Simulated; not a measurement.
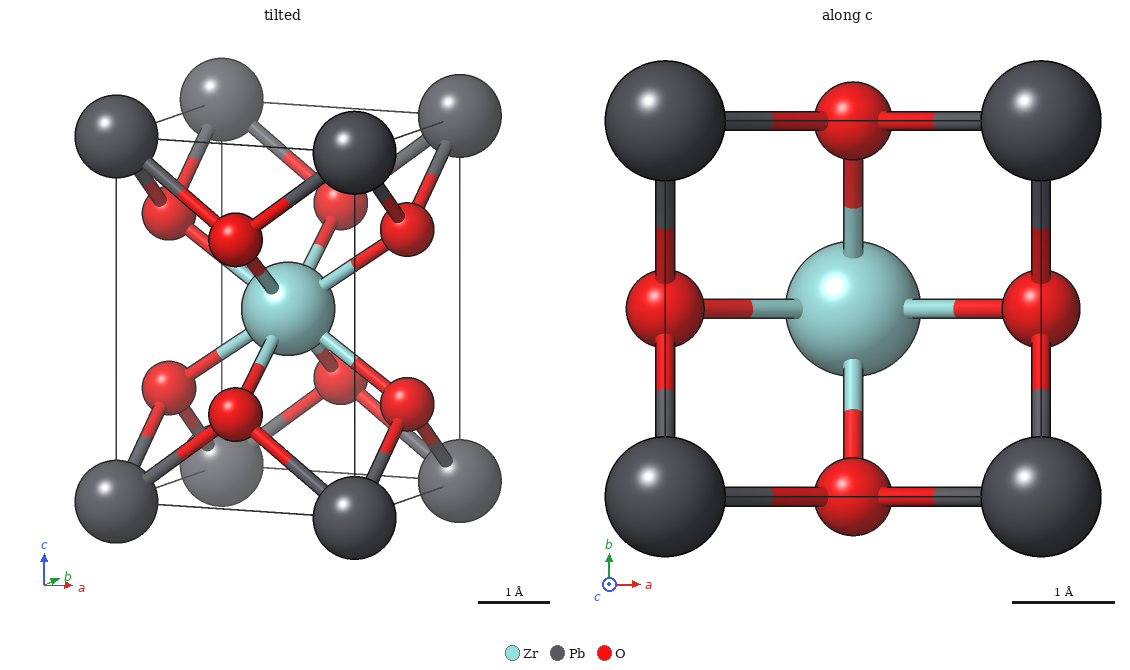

A ball-and-stick rendering, viewed slightly off an axis and along the c axis. Thin lines show the conventional unit cell, with boundary atoms drawn in all their periodic places.

ZrPbO₄, space group P4/mmm (No. 123), a = 3.715 Å, b = 3.715 Å, c = 5.273 Å, α = 90.00°, β = 90.00°, γ = 90.00°. The initial geometry was a structure type filled with these elements by a generator (whether the compound takes this form wasn't checked). Earlier steps of the study, as a rule a relaxation of our own, may have changed the cell and positions, so they can lie some per cent off the listed ones. A calculation with the program used it as input.

This one geometry was computed with an electronic-structure code (DFT, plane waves, PAW) at three levels of theory: PBE with spin-orbit coupling, r2SCAN and PBE.

> Which level gives the highest pressure at this volume, and what does that say about its equilibrium volume?

Highest: PBE with spin-orbit coupling (-0.2 GPa) and PBE (0.0 GPa), which points to the largest equilibrium volume. Lowest, with the smallest volume: r2SCAN (-5.9 GPa). Levels within 0.5 GPa of each other can't be told apart.

> How does the band gap change with the level of theory?

All levels give a metal.

> Collect the results in a table.

| level | cutoff (eV) | k-mesh of the run's cell | gap (eV) | pressure (GPa) |
| --- | --- | --- | --- | --- |
| PBE with spin-orbit coupling | 420 | 10×10×8 | metal | -0.2 |
| r2SCAN | 500 | 10×10×8 | metal | -5.9 |
| PBE | 420 | 10×10×8 | metal | 0.0 |

Gaps are taken on the k-mesh, the band path or extra points of each run.

Wall-clock times with 6 atoms in the input: PBE single point, 1.9 min; r2SCAN single point, 3.3 min; PBE single point with spin-orbit coupling, 4.9 min. They ran on one thread of AMD EPYC (Zen 3). Launch command: `dft run input.yaml --threads 1 --pin off --max-ram 2560MiB --backend cpu --events-out ev --progress --plain --runs-dir out`. Each time covers all that its run computed. The hosts were shared with other jobs. The program was a development build.
